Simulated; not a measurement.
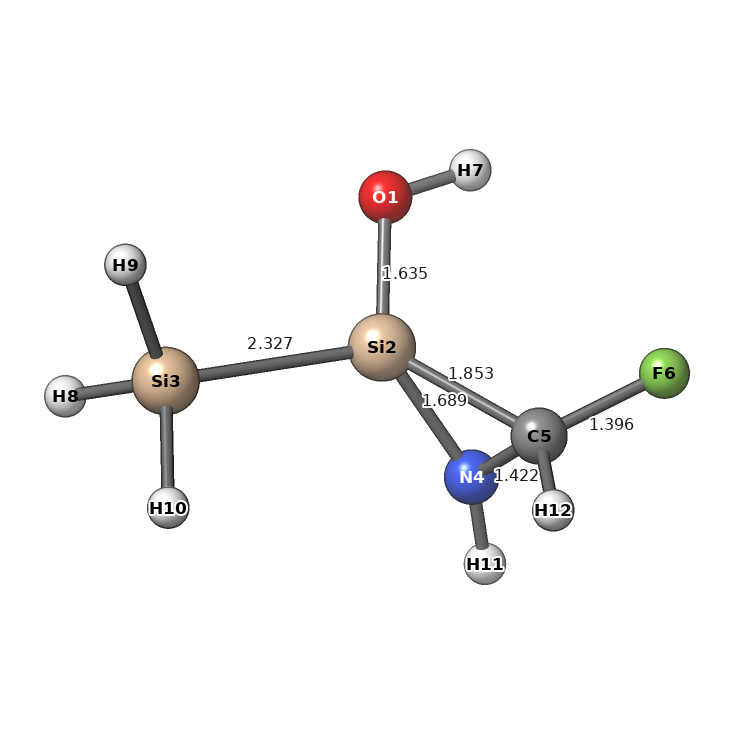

Bond lengths are marked in Å; every bond is drawn as one stick. The computed structure is the end point of a PBE0-D4/def2-TZVP optimisation. No frequency run is at hand to confirm it as a minimum.

Which of the marked bonds are single, double, triple or aromatic?

Answer. O1–Si2 single; Si2–Si3 single; Si2–N4 single; Si2–C5 single; N4–C5 single; C5–F6 single.

Write the SMILES.

Answer. O[Si@@]1([SiH3])N[C@H]1F

The PBE0-D4/def2-TZVP relaxation behind this (12 atoms in its input) needed 41 s on one NVIDIA H100 GPU, with 2 threads of AMD EPYC 7R13. The host and GPU were shared, and the program was a development build.
